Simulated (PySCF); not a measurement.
# ZrO2 (SMILES [O]=[Zr]=[O]): M06-2X/def2-TZVP (core potential)

What is the vertical singlet–triplet gap of ZrO2 at M06-2X/def2-TZVP (core potential)? The job is set up through a Python script.

The calculation is run with PySCF 2.14.0.

1 further run of the same task is left out (set aside as unsound or not needed). Runs told in other sessions of the task aren't counted.

## (1) The system as given

ZrO2: 3 atoms, total charge 0, spin state singlet. SMILES: `[O]=[Zr]=[O]`. Geometry: relaxed at PBE0-D4/def2-TZVP.

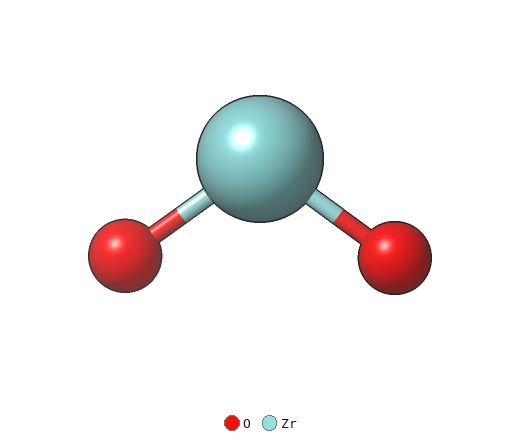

Viewed from a chosen angle; oxygen red, zirconium light teal.

## (2) A single-point energy at M06-2X/def2-TZVP (core potential)

calc.py

```python
from pyscf import gto, dft

mol = gto.Mole()
mol.atom = '''
O        0.654500       1.252500       0.388400
Zr       0.348500      -0.481700       0.351800
O       -1.003000      -0.770800      -0.740100
'''
mol.charge = 0
mol.max_memory = 1860
mol.verbose = 3
mol.spin = 0
mol.basis = 'def2-tzvp'
mol.ecp = {'Zr': 'def2-svp'}
mol.build()

calc0 = dft.RKS(mol)
calc0.xc = 'm06-2x'
calc0.conv_tol = 1e-10
calc0.grids.level = 5
calc0.kernel()
if not calc0.converged:
    calc0 = calc0.newton().run(calc0.mo_coeff, calc0.mo_occ)

e_final = calc0.e_tot
print('Final energy', e_final)
```

Run with:

```sh
$ OMP_NUM_THREADS=1 python calc.py
```

The log of the run:

```text
converged SCF energy = -197.448413378202
Final energy -197.4484133782018
```

Wall time 25 s (1 thread of Arm Neoverse V2, shared host); peak memory 0.54 GiB.

## (3) The triplet

geometry.xyz

```xyz
3

O      0.654500     1.252500     0.388400
Zr     0.348500    -0.481700     0.351800
O     -1.003000    -0.770800    -0.740100
```

run.py

```python
from pyscf import gto, dft

mol = gto.Mole()
mol.atom = 'geometry.xyz'
mol.charge = 0
mol.verbose = 4
mol.max_memory = 1860
mol.basis = 'def2-tzvp'
mol.spin = 2
mol.ecp = {'Zr': 'def2-svp'}
mol.build()

mf = dft.UKS(mol, xc='m06-2x')
mf.conv_tol = 1e-10
mf.grids.level = 5
mf.kernel()
if not mf.converged:
    mf = mf.newton().run(mf.mo_coeff, mf.mo_occ)

e_final = mf.e_tot
print('Final energy', e_final)
```

Run with:

```sh
$ OMP_NUM_THREADS=1 python run.py
```

The log of the run:

```text
PySCF version 2.14.0

[INPUT] num. atoms = 3
[INPUT] num. electrons = 28
[INPUT] charge = 0
[INPUT] spin (= nelec alpha-beta = 2S) = 2
[INPUT] symmetry False subgroup None
[INPUT] Mole.unit = angstrom
[INPUT] Symbol           X                Y                Z      unit          X                Y                Z       unit  Magmom
[INPUT]  1 O      0.654500000000   1.252500000000   0.388400000000 AA    1.236825748528   2.366881971018   0.733969626781 Bohr   0.0
[INPUT]  2 Zr     0.348500000000  -0.481700000000   0.351800000000 AA    0.658569554411  -0.910281074203   0.664805650622 Bohr   0.0
[INPUT]  3 O     -1.003000000000  -0.770800000000  -0.740100000000 AA   -1.895395302939  -1.456600896815  -1.398586304791 Bohr   0.0

nuclear repulsion = 69.5728277346519
number of shells = 36
number of NR pGTOs = 152
number of NR cGTOs = 102
basis = def2-tzvp
ecp = {'Zr': 'def2-svp'}

[... 35 lines left out ...]
WARN: HOMO -0.402693013447812 >= LUMO -0.660089597924884
[... 70 lines left out ...]
converged SCF energy = -197.368529285679  <S^2> = 2.0449605  2S+1 = 3.0298254
Final energy -197.36852928567924
```

Wall time 62 s (1 thread of Arm Neoverse V2, shared host); peak memory 0.56 GiB.

## (4) Results

At M06-2X/def2-TZVP (core potential):

| quantity | value |
| --- | --- |
| singlet: total energy | -197.44841 Eh |
| singlet: dipole moment | 8.26 D |
| singlet: HOMO energy | -8.38 eV |
| singlet: LUMO energy | -2.58 eV |
| singlet: HOMO–LUMO gap | 5.80 eV |
| triplet: total energy | -197.36853 Eh |
| triplet: dipole moment | 3.57 D |
| triplet: HOMO energy (highest over α and β) | -6.09 eV |
| triplet: LUMO energy (lowest over α and β) | -4.65 eV |
| triplet: ⟨S²⟩ | 2.045 |
| vertical energy of the triplet above the singlet | 2.174 eV |

At this shape the triplet lies 2.17 eV (210 kJ/mol) above the singlet. Mulliken charges (triplet) run from -0.44 on O3 to +0.88 on Zr2; they depend strongly on the basis.
